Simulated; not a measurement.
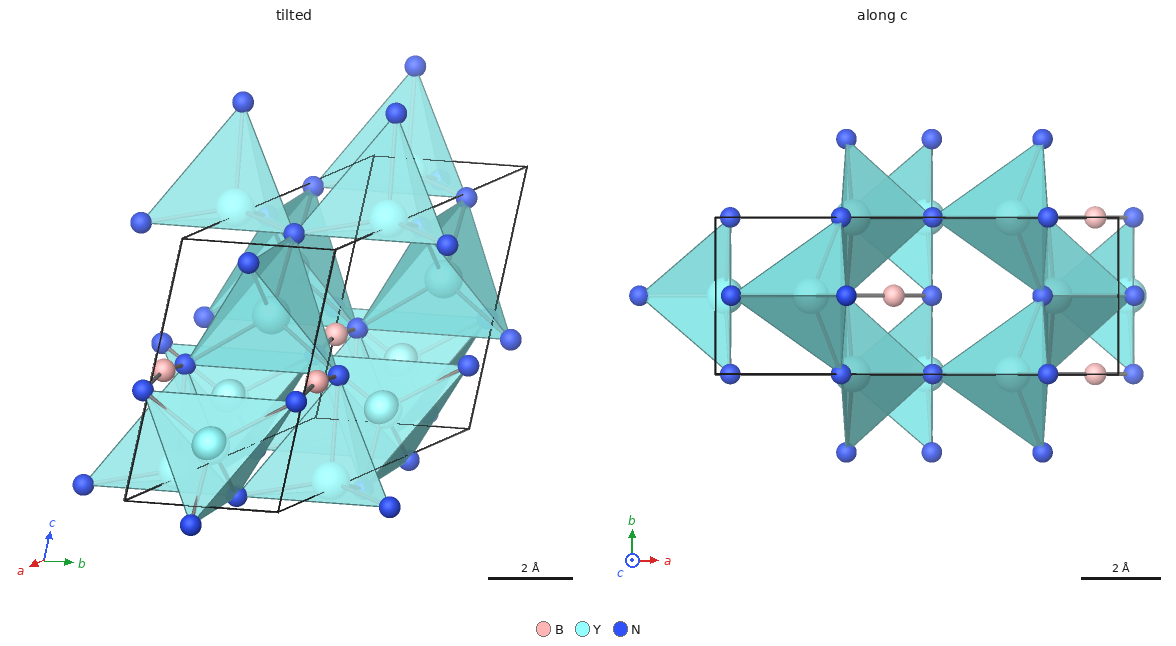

The crystal in a polyhedral representation, seen slightly off an axis and along the c axis. The lines enclose the conventional unit cell; boundary atoms appear with their images. Some neighbours outside the box are added.

Y3BN4, space group Cm (No. 8), a = 12.072 Å, b = 3.968 Å, c = 6.827 Å, α = 90.00°, β = 122.23°, γ = 90.00°. Starting structure: a structure type filled with these elements by a generator (whether the compound takes this form wasn't checked). Earlier steps of the study, as a rule a relaxation of our own, may have changed the cell and positions, so they can lie some per cent off the listed ones. It went into a calculation with the program.

This one geometry was computed with an electronic-structure code (DFT, plane waves, PAW) at five levels of theory: PBE with spin-orbit coupling, HSE06, PBE, PBE0 and r2SCAN. It was relaxed beforehand with r2SCAN.

Q: Which level gives the highest pressure at this volume, and what does that say about its equilibrium volume?

A: Highest: PBE with spin-orbit coupling (1.2 GPa) and PBE (1.2 GPa), which points to the largest equilibrium volume. Lowest, with the smallest volume: HSE06 (-0.8 GPa) and PBE0 (-0.8 GPa). Levels within 0.5 GPa of each other can't be told apart.

Q: How does the band gap change with the level of theory?

A: PBE with spin-orbit coupling: a gap of 1.68 eV, indirect; PBE: a gap of 1.68 eV, indirect; r2SCAN: a gap of 1.99 eV, indirect; HSE06: a gap of 2.54 eV, indirect; PBE0: a gap of 3.23 eV, indirect.

Q: Collect the results in a table.

A:
| level | cutoff (eV) | k-mesh of the run's cell | gap (eV) | pressure (GPa) |
| --- | --- | --- | --- | --- |
| PBE with spin-orbit coupling | 420 | 8×8×6 | 1.68 | 1.2 |
| HSE06 | 420 | 4×4×4 | 2.54 | -0.8 |
| PBE | 420 | 8×8×6 | 1.68 | 1.2 |
| PBE0 | 420 | 4×4×4 | 3.23 | -0.8 |
| r2SCAN | 500 | 8×8×6 | 1.99 | 0.0 |

Gaps are taken on the k-mesh, the band path or extra points of each run.

Run times: 5 timed runs behind this (inputs of 8 atoms) needed 19 s to 2.7 min of wall time each (median 2.4 min), on 4 threads of Arm Neoverse V2. For example: PBE band structure, 19 s; r2SCAN single point, 35 s; HSE06 single point, 2.6 min; PBE0 single point, 2.7 min. Launch command: `dft run input.yaml --threads 4 --pin off --max-ram 6451MiB --backend cpu --events-out ev --progress --plain --runs-dir out`. The times give a sense of scale, and aren't a controlled comparison. The hosts were shared, so the times are rough. The program was a development build.
